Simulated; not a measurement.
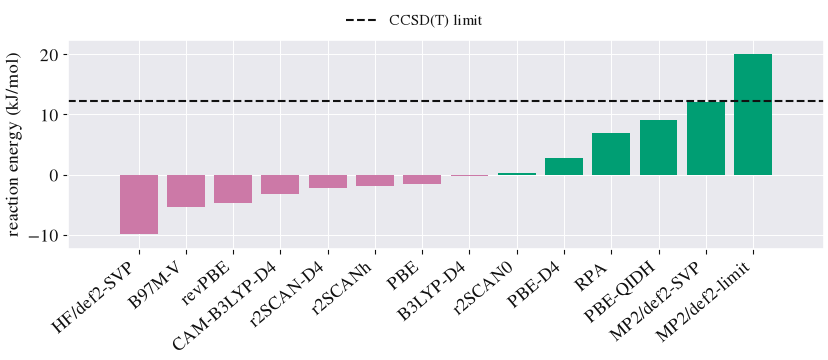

Electronic reaction energy of CH₆N₂OSi (NC1(O)N[SiH2]1) + HF (F) → CH₄FNOSi (OC1(F)N[SiH2]1) + NH₃ (N) (SMILES in brackets) at several levels (functionals in def2-TZVPP unless a basis is named), isolated molecules at PBE0-D4 triple-zeta geometries, minima by their frequencies, no zero-point or thermal terms. The line is frozen-core CCSD(T) at the basis limit (MP2 extrapolated from triple and quadruple zeta, plus CCSD(T) less MP2 in a smaller set). RPA and PBE-QIDH hold a correlation term that converges slowly with the basis, so part of the distance to the limit is basis error. No dispersion term is added to revPBE, r2SCANh, PBE, r2SCAN0 and PBE-QIDH. The distance of HF/def2-SVP and MP2/def2-SVP to the limit includes basis error.

Q: What range do the values span, the line included?

A: From −9.9 kJ/mol (HF/def2-SVP) to 20.0 kJ/mol (MP2/def2-limit).

Q: What do zero-point energy and temperature add?

A: Zero-point change −0.8 kJ/mol; at 298.15 K and 1 bar the CCSD(T) limit plus thermal terms gives an enthalpy of reaction of 11.4 and a free energy of 7.8 kJ/mol (harmonic PBE0-D4 modes, ideal gas).
